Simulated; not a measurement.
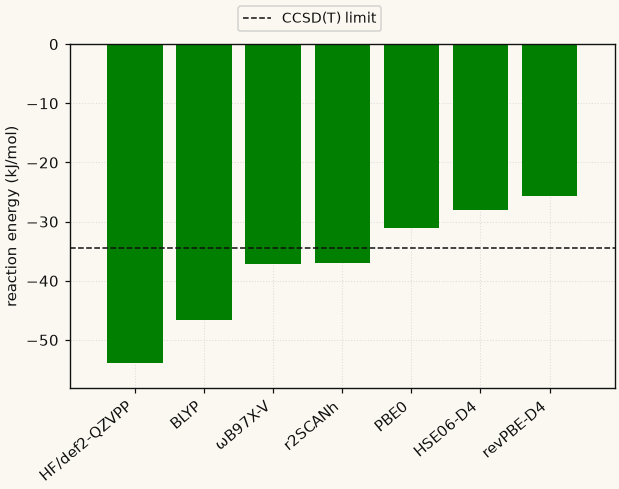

Electronic reaction energy of AlBNH₅S (B[S][AlH][NH2]) + BH₃O (BO) → AlBNH₅O (B[O][AlH][NH2]) + BH₃S (BS) (SMILES in brackets) at several levels (functionals in def2-TZVPP unless a basis is named), isolated molecules at PBE0-D4 triple-zeta geometries, minima by their frequencies, no zero-point or thermal terms. The line is frozen-core CCSD(T) at the basis limit (MP2 extrapolated from triple and quadruple zeta, plus CCSD(T) less MP2 in a smaller set). No dispersion term is added to BLYP, r2SCANh and PBE0.

Which level comes closest to the line (CCSD(T) limit), and which misses most?

Closest r2SCANh (−37.0 kJ/mol), against −34.4 kJ/mol; farthest HF/def2-QZVPP (−53.9 kJ/mol).

Give the values.

```
        level  kJ/mol  less CCSD(T) limit
HF/def2-QZVPP   −53.9               −19.5
         BLYP   −46.6               −12.2
      ωB97X-V   −37.2                −2.7
      r2SCANh   −37.0                −2.6
         PBE0   −31.0                 3.4
     HSE06-D4   −28.0                 6.4
    revPBE-D4   −25.7                 8.7
CCSD(T) limit   −34.4                 0.0
```

Known limits of this run: one conformer of each flexible molecule.
